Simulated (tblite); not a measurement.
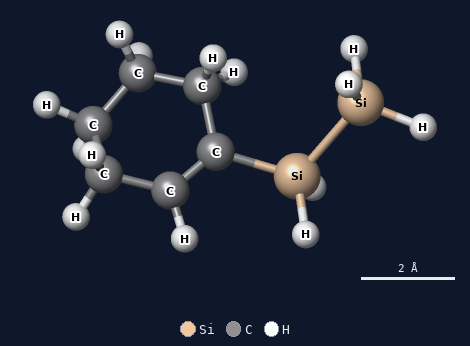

**Figure 1.** The starting structure (ball-and-stick view, seen at a tilt).

**Geometry relaxation of C6H14Si2 (part 1 of 4)**

System: C6H14Si2.
Method: GFN2-xTB geometry optimisation, gas phase (tblite 0.8.0).

It belongs to a series of runs on one base structure; here: CH2 inserted into a C-C bond.

The input:
```
{"job": {"kind": "relax", "xc": "GFN2-xTB", "basis": "xTB"}, "charge": 0, "multiplicity": 1}
Si     3.423800     0.738900     0.064600
Si     2.004500    -0.984800     0.038600
C      0.246000    -0.446100     0.156900
C     -0.669900    -1.153900     0.797700
C     -2.099200    -0.783800     0.935400
C     -2.496300    -0.071000    -0.324100
C     -1.576600     0.976000    -0.831500
C     -0.125800     0.829100    -0.512000
H      3.126700     1.587000    -1.105900
H      3.344100     1.538200     1.298600
H      4.772700     0.195400    -0.018800
H      2.326100    -1.968400     1.098200
H      2.156200    -1.632900    -1.255900
H     -0.303700    -2.090300     1.271900
H     -2.226700    -0.081300     1.800700
H     -2.697000    -1.714500     1.119400
H     -2.763700    -0.856600    -1.078800
H     -3.480900     0.425800    -0.107000
H     -1.915700     1.966900    -0.449800
H     -1.706600     1.019400    -1.935100
H      0.211000     1.667400     0.107600
H      0.440200     0.859000    -1.472200
```

The first line tells a small driver script what to run in tblite; the rest is the geometry in Å.

Machine: 1 CPU thread, shared host.

Launched with:
```bash
OMP_NUM_THREADS=1 python <driver script> task.json out
```

Output:
```
step      E/eV     max force
  0    -636.60270    3.191
  1    -636.83124    0.504
  2    -636.86454    0.524
  3    -636.91022    0.368
  4    -636.93393    0.442
  5    -636.95782    0.303
  6    -636.97390    0.334
  7    -636.98802    0.275
  8    -637.00080    0.225
  9    -637.01268    0.229
 10    -637.02094    0.192
 11    -637.02671    0.185
 12    -637.03162    0.146
 13    -637.03587    0.126
 14    -637.03908    0.114
 15    -637.04175    0.121
 16    -637.04465    0.145
 17    -637.04803    0.151
 18    -637.05164    0.139
 19    -637.05542    0.134
 20    -637.05969    0.166
 21    -637.06466    0.180
 22    -637.06997    0.192
 23    -637.07485    0.153
 24    -637.07925    0.149
 25    -637.08356    0.153
 26    -637.08763    0.151
 27    -637.09105    0.135
 28    -637.09381    0.108
 29    -637.09621    0.098
 30    -637.09857    0.096
 31    -637.10096    0.094
 32    -637.10337    0.108
 33    -637.10587    0.113
 34    -637.10828    0.107
 35    -637.11030    0.086
 36    -637.11201    0.098
 37    -637.11364    0.112
 38    -637.11534    0.112
 39    -637.11711    0.096
 40    -637.11887    0.120
 41    -637.12078    0.105
 42    -637.12307    0.131
 43    -637.12523    0.110
 44    -637.12737    0.102
 45    -637.12981    0.118
 46    -637.13279    0.142
 47    -637.13658    0.168
 48    -637.14111    0.174
 49    -637.14589    0.142
 50    -637.15043    0.128
 51    -637.15460    0.128
 52    -637.15844    0.135
 53    -637.16142    0.234
 54    -637.16582    0.209
 55    -637.16981    0.118
 56    -637.17343    0.128
 57    -637.17559    0.107
 58    -637.17864    0.112
 59    -637.18114    0.117
 60    -637.18349    0.091
 61    -637.18584    0.102
 62    -637.18831    0.114
 63    -637.19104    0.124
 64    -637.19389    0.164
 65    -637.19751    0.171
 66    -637.20183    0.150
 67    -637.20685    0.137
 68    -637.21157    0.146
 69    -637.21490    0.193
 70    -637.21869    0.126
 71    -637.22277    0.129
 72    -637.22655    0.132
 73    -637.22959    0.163
 74    -637.23267    0.136
 75    -637.23464    0.086
 76    -637.23581    0.088
 77    -637.23679    0.087
 78    -637.23803    0.084
 79    -637.23943    0.076
 80    -637.24074    0.066
 81    -637.24196    0.067
 82    -637.24303    0.069
 83    -637.24388    0.052
 84    -637.24453    0.051
 85    -637.24519    0.051
 86    -637.24590    0.051
 87    -637.24652    0.048
 88    -637.24697    0.043
 89    -637.24737    0.043
 90    -637.24784    0.058
 91    -637.24834    0.048
 92    -637.24878    0.040
 93    -637.24916    0.037
 94    -637.24957    0.045
 95    -637.25007    0.058
 96    -637.25055    0.051
 97    -637.25087    0.030
 98    -637.25105    0.031
 99    -637.25121    0.036
100    -637.25143    0.042
101    -637.25171    0.043
102    -637.25198    0.033
103    -637.25222    0.031
104    -637.25248    0.037
105    -637.25282    0.043
106    -637.25327    0.048
107    -637.25376    0.057
108    -637.25420    0.062
109    -637.25456    0.052
110    -637.25493    0.049
111    -637.25535    0.052
112    -637.25577    0.041
113    -637.25611    0.040
114    -637.25637    0.040
115    -637.25661    0.033
116    -637.25693    0.036
117    -637.25736    0.044
118    -637.25784    0.046
119    -637.25822    0.037
120    -637.25845    0.032
121    -637.25862    0.031
122    -637.25881    0.031
123    -637.25905    0.034
124    -637.25928    0.030
125    -637.25944    0.035
126    -637.25954    0.022
127    -637.25963    0.019
128    -637.25972    0.016
129    -637.25980    0.018
130    -637.25988    0.021
131    -637.25998    0.024
132    -637.26011    0.024
133    -637.26023    0.019
134    -637.26031    0.019
135    -637.26036    0.012
136    -637.26041    0.012
137    -637.26045    0.011
138    -637.26048    0.011
139    -637.26052    0.013
140    -637.26055    0.013
141    -637.26059    0.012
142    -637.26063    0.013
143    -637.26067    0.012
144    -637.26070    0.013
145    -637.26075    0.018
146    -637.26081    0.022
147    -637.26091    0.021
148    -637.26103    0.022
149    -637.26114    0.022
150    -637.26124    0.022
151    -637.26134    0.021
152    -637.26145    0.032
153    -637.26161    0.046
154    -637.26183    0.052
155    -637.26211    0.043
156    -637.26243    0.049
157    -637.26277    0.047
158    -637.26318    0.052
159    -637.26368    0.061
160    -637.26415    0.058
161    -637.26445    0.029
162    -637.26456    0.066
163    -637.26480    0.032
164    -637.26496    0.023
165    -637.26518    0.021
166    -637.26531    0.024
167    -637.26544    0.025
168    -637.26562    0.024
169    -637.26581    0.024
170    -637.26595    0.026
171    -637.26605    0.019
172    -637.26612    0.020
173    -637.26619    0.019
174    -637.26625    0.019
175    -637.26629    0.019
176    -637.26633    0.014
177    -637.26636    0.009
```

Trajectory as extended XYZ (Å, eV, eV/Å), 37 of the 178 frames kept, from step=0 to step=177:
```
22
Properties=species:S:1:pos:R:3:forces:R:3 step=0 energy=-636.60270
Si    3.4238    0.7389    0.0646    0.3970   0.8360   0.1010
Si    2.0045   -0.9848    0.0386    0.2890  -1.0160   0.2580
C     0.2460   -0.4461    0.1569   -0.6640   0.0930   0.1650
C    -0.6699   -1.1539    0.7977    0.7580  -1.2570   0.8890
C    -2.0992   -0.7838    0.9354    0.2540  -0.2800   1.0510
C    -2.4963   -0.0710   -0.3241   -3.0530  -0.9050  -0.2000
C    -1.5766    0.9760   -0.8315   -0.7440   1.6330  -1.0630
C    -0.1258    0.8291   -0.5120    1.3710  -0.0180  -0.6880
H     3.1267    1.5870   -1.1059    0.2530   0.0580   0.2150
H     3.3441    1.5382    1.2986    0.0680   0.0520  -0.2020
H     4.7727    0.1954   -0.0188    0.2010   0.1660  -0.0730
H     2.3261   -1.9684    1.0982   -0.1760   0.0450  -0.1980
H     2.1562   -1.6329   -1.2559   -0.0150  -0.3280  -0.2690
H    -0.3037   -2.0903    1.2719   -0.5610   0.6070  -0.2050
H    -2.2267   -0.0813    1.8007    0.0860  -0.6330  -0.4170
H    -2.6970   -1.7145    1.1194    0.2560   0.9230  -0.1120
H    -2.7637   -0.8566   -1.0788    0.5840   0.6050   0.2670
H    -3.4809    0.4258   -0.1070    0.4720  -0.3390  -0.3020
H    -1.9157    1.9669   -0.4498    0.1190  -0.4960  -0.2080
H    -1.7066    1.0194   -1.9351    0.0360   0.0930   0.5110
H     0.2110    1.6674    0.1076    0.1270  -0.0770  -0.0800
H     0.4402    0.8590   -1.4722   -0.0590   0.2390   0.5600
22
Properties=species:S:1:pos:R:3:forces:R:3 step=5 energy=-636.95782
Si    3.4507    0.7692    0.0721   -0.0340  -0.2010   0.0100
Si    2.0311   -1.0349    0.0305    0.0330   0.0690  -0.1070
C     0.2443   -0.4652    0.1639   -0.0460  -0.1150  -0.0260
C    -0.6501   -1.1775    0.8415    0.0610   0.0380  -0.2680
C    -2.0821   -0.7807    0.9447   -0.1860   0.0840   0.0640
C    -2.5800   -0.0784   -0.3190    0.1650   0.0890  -0.1800
C    -1.6232    0.9995   -0.8521    0.2110   0.1760  -0.0130
C    -0.1214    0.8167   -0.5321    0.1010  -0.0860   0.0460
H     3.1703    1.6178   -1.0870    0.1450   0.1350   0.0450
H     3.3572    1.5712    1.2908    0.0500   0.0940  -0.0330
H     4.8087    0.2362   -0.0311    0.1120   0.1900  -0.0180
H     2.3064   -2.0025    1.0995   -0.0600  -0.0820  -0.0820
H     2.1536   -1.6901   -1.2860   -0.0010  -0.1270   0.0890
H    -0.3459   -2.1079    1.3042   -0.0930   0.1020   0.0910
H    -2.2140   -0.1245    1.8030    0.0490   0.2290   0.1720
H    -2.7001   -1.6547    1.1335   -0.1140  -0.1790   0.0080
H    -2.7191   -0.8367   -1.0948   -0.0300   0.0260   0.0660
H    -3.5455    0.4060   -0.1222    0.1050  -0.2750  -0.0730
H    -1.9311    1.9701   -0.4586   -0.0340   0.0000   0.0030
H    -1.7249    1.0467   -1.9403   -0.1210   0.0240   0.1000
H     0.2319    1.6496    0.0921   -0.1300  -0.1200   0.0270
H     0.4729    0.8895   -1.4542   -0.1830  -0.0710   0.0790
22
Properties=species:S:1:pos:R:3:forces:R:3 step=10 energy=-637.02094
Si    3.4664    0.7582    0.0748    0.0350  -0.0040  -0.0450
Si    2.0396   -1.0547    0.0085   -0.1170   0.0920  -0.0210
C     0.2397   -0.4958    0.1467   -0.0950   0.0270  -0.0520
C    -0.6693   -1.1864    0.8254    0.0550   0.0630   0.0890
C    -2.0964   -0.7634    0.9561    0.0340   0.0130  -0.0740
C    -2.5688   -0.0729   -0.3259   -0.0220  -0.0720   0.0110
C    -1.6214    1.0182   -0.8481   -0.1090  -0.0990   0.0720
C    -0.1239    0.7977   -0.5310   -0.1060   0.0430  -0.0300
H     3.2341    1.6628   -1.0564    0.0220   0.0180  -0.0040
H     3.3771    1.6034    1.2702   -0.0040  -0.0540   0.0020
H     4.8569    0.3102   -0.0404    0.0210   0.0520   0.0310
H     2.2801   -2.0388    1.0712    0.0010  -0.0400  -0.0180
H     2.1543   -1.7576   -1.2819    0.0280  -0.0380   0.0180
H    -0.3885   -2.0918    1.3416    0.0400  -0.0720   0.0120
H    -2.1954   -0.0984    1.8241   -0.0200   0.0220  -0.1410
H    -2.7213   -1.6430    1.1405   -0.0130   0.1020   0.0410
H    -2.6933   -0.8327   -1.0987    0.1450  -0.1260  -0.0070
H    -3.5608    0.3452   -0.1534   -0.0380   0.1390  -0.0190
H    -1.9398    1.9847   -0.4522    0.0810  -0.0210   0.1040
H    -1.7568    1.0732   -1.9309    0.0490   0.0180   0.0240
H     0.2187    1.6170    0.1087    0.0230  -0.0380   0.0920
H     0.4585    0.8843   -1.4505   -0.0120  -0.0260  -0.0840
22
Properties=species:S:1:pos:R:3:forces:R:3 step=15 energy=-637.04175
Si    3.4762    0.7532    0.0653    0.0090   0.0650  -0.0140
Si    2.0242   -1.0480   -0.0030    0.0920  -0.0650   0.0100
C     0.2233   -0.5026    0.1305    0.0400  -0.0670   0.0700
C    -0.6716   -1.1836    0.8364   -0.0590  -0.0290  -0.0170
C    -2.0991   -0.7551    0.9535   -0.0080   0.0100   0.0550
C    -2.5710   -0.0835   -0.3349    0.0180  -0.0250   0.0170
C    -1.6316    1.0170   -0.8377    0.0010   0.0050  -0.0110
C    -0.1375    0.7940   -0.5353    0.0370  -0.0510   0.0120
H     3.2619    1.6843   -1.0495   -0.0140  -0.0230  -0.0220
H     3.3820    1.5966    1.2637   -0.0300  -0.0740   0.0150
H     4.8813    0.3482   -0.0348   -0.0150  -0.0280   0.0180
H     2.2679   -2.0519    1.0482   -0.0160   0.0630  -0.0180
H     2.1608   -1.7869   -1.2719    0.0000   0.0290  -0.0270
H    -0.3921   -2.0926    1.3530    0.0170   0.0390  -0.0310
H    -2.1953   -0.0699    1.8014   -0.0260   0.0700  -0.0110
H    -2.7345   -1.6212    1.1564    0.0050   0.0370   0.0520
H    -2.6521   -0.8611   -1.0983    0.0020   0.0230  -0.0070
H    -3.5648    0.3442   -0.1757    0.0180  -0.0810  -0.0880
H    -1.9290    1.9795   -0.4187   -0.0560  -0.0290   0.0730
H    -1.7617    1.0887   -1.9183   -0.0310   0.0710  -0.0270
H     0.2144    1.5912    0.1293    0.0190   0.0080  -0.0550
H     0.4381    0.8786   -1.4610   -0.0010   0.0510   0.0070
22
Properties=species:S:1:pos:R:3:forces:R:3 step=20 energy=-637.05969
Si    3.4868    0.7620    0.0481   -0.0510  -0.1040   0.0280
Si    2.0371   -1.0495   -0.0189   -0.1040   0.0310  -0.0310
C     0.2239   -0.5221    0.1312   -0.0260   0.1170  -0.1150
C    -0.6810   -1.1855    0.8439    0.0890   0.0570   0.0080
C    -2.1052   -0.7358    0.9645    0.0220   0.0240  -0.0370
C    -2.5642   -0.1041   -0.3483    0.0060  -0.0030  -0.0800
C    -1.6381    1.0149   -0.8257    0.0470   0.0310   0.0330
C    -0.1406    0.7758   -0.5374    0.0060   0.1020  -0.0250
H     3.2781    1.6972   -1.0617   -0.0160   0.0030  -0.0130
H     3.3677    1.5554    1.2737   -0.0440   0.0240   0.0310
H     4.8964    0.3684   -0.0200   -0.0050  -0.0400  -0.0220
H     2.2556   -2.0465    1.0336    0.0580  -0.0270   0.0810
H     2.1692   -1.7993   -1.2806    0.0020   0.0370  -0.0460
H    -0.3895   -2.0907    1.3570   -0.0900  -0.0260   0.0470
H    -2.2057   -0.0057    1.7741    0.0790   0.0030   0.0180
H    -2.7499   -1.5838    1.2046    0.0030   0.0000   0.0360
H    -2.6043   -0.8884   -1.1047    0.0240  -0.0590  -0.0500
H    -3.5695    0.3080   -0.2377   -0.0370  -0.0990  -0.0020
H    -1.9409    1.9510   -0.3497    0.0050  -0.0340  -0.0030
H    -1.7793    1.1397   -1.9044   -0.0150   0.0290   0.1280
H     0.2216    1.5692    0.1249    0.0040   0.0450   0.0100
H     0.4215    0.8891   -1.4682    0.0420  -0.1110   0.0040
22
Properties=species:S:1:pos:R:3:forces:R:3 step=25 energy=-637.08356
Si    3.4794    0.7478    0.0388   -0.0020   0.0100   0.0250
Si    2.0242   -1.0558   -0.0393    0.0390  -0.0290   0.0310
C     0.2181   -0.5175    0.1145    0.0110  -0.0420   0.1470
C    -0.6783   -1.1667    0.8525   -0.0870  -0.0180  -0.0140
C    -2.1026   -0.7072    0.9680    0.0090  -0.0100  -0.0170
C    -2.5489   -0.1396   -0.3806    0.0120  -0.0230   0.0680
C    -1.6412    1.0186   -0.7984   -0.0960  -0.0170   0.0010
C    -0.1386    0.7842   -0.5456   -0.0430  -0.0560   0.0200
H     3.2843    1.6971   -1.0725    0.0050  -0.0730   0.1270
H     3.3280    1.5036    1.2906   -0.0110   0.0300  -0.0800
H     4.8975    0.3653   -0.0100   -0.0890  -0.0170  -0.0240
H     2.2640   -2.0315    1.0379    0.0020   0.0110  -0.0570
H     2.1776   -1.7874   -1.3101   -0.0370  -0.0020   0.0050
H    -0.4144   -2.0821    1.3662    0.0260   0.0580  -0.0180
H    -2.1860    0.0714    1.7367    0.0480  -0.0210  -0.0650
H    -2.7536   -1.5315    1.2737    0.0640   0.0190  -0.0550
H    -2.5334   -0.9377   -1.1286    0.1390   0.0370   0.0450
H    -3.5789    0.2215   -0.3175    0.0220  -0.0100   0.0080
H    -1.9582    1.9093   -0.2552    0.0020   0.0430   0.0620
H    -1.8053    1.2183   -1.8559    0.0000   0.0400  -0.1030
H     0.2367    1.5737    0.1147    0.0240   0.0420  -0.0770
H     0.4192    0.8657   -1.4816   -0.0390   0.0270  -0.0290
22
Properties=species:S:1:pos:R:3:forces:R:3 step=30 energy=-637.09857
Si    3.4688    0.7315    0.0468   -0.0260  -0.0090   0.0280
Si    2.0185   -1.0621   -0.0452   -0.0220  -0.0290   0.0130
C     0.2184   -0.5100    0.1302    0.0090   0.0230  -0.0650
C    -0.6838   -1.1628    0.8549    0.0720   0.0010   0.0490
C    -2.0986   -0.6934    0.9659    0.0090  -0.0050   0.0210
C    -2.5379   -0.1556   -0.3917    0.0240   0.0400  -0.0470
C    -1.6555    1.0263   -0.7858    0.0800   0.0530   0.0070
C    -0.1475    0.7828   -0.5484    0.0360   0.0240  -0.0210
H     3.2865    1.6841   -1.0478   -0.0420   0.0560  -0.0600
H     3.3032    1.4958    1.2828    0.0030   0.0660   0.0580
H     4.8794    0.3542   -0.0133    0.0530  -0.0590   0.0120
H     2.2724   -2.0316    1.0298   -0.0100  -0.0480  -0.0300
H     2.1675   -1.7827   -1.3239   -0.0550   0.0000   0.0350
H    -0.4223   -2.0715    1.3754    0.0520  -0.0390   0.0220
H    -2.1604    0.1093    1.7070   -0.0410   0.0010   0.0390
H    -2.7453   -1.5068    1.2947   -0.0520  -0.0220  -0.0050
H    -2.4540   -0.9549   -1.1308    0.0240   0.0010  -0.0170
H    -3.5809    0.1670   -0.3565    0.0090  -0.0160  -0.0260
H    -1.9658    1.8934   -0.1972   -0.0150  -0.0120  -0.0310
H    -1.8209    1.2687   -1.8394   -0.0210  -0.0060   0.0850
H     0.2477    1.5867    0.0834   -0.0160   0.0170  -0.0380
H     0.4003    0.8512   -1.4929   -0.0720  -0.0380  -0.0270
```

The GFN2-xTB geometry optimisation behind this (22 atoms in its input) needed 1.8 s (wall time) on one thread of Arm Neoverse V1, with a peak memory of 0.18 GiB. The machine was shared with other jobs.
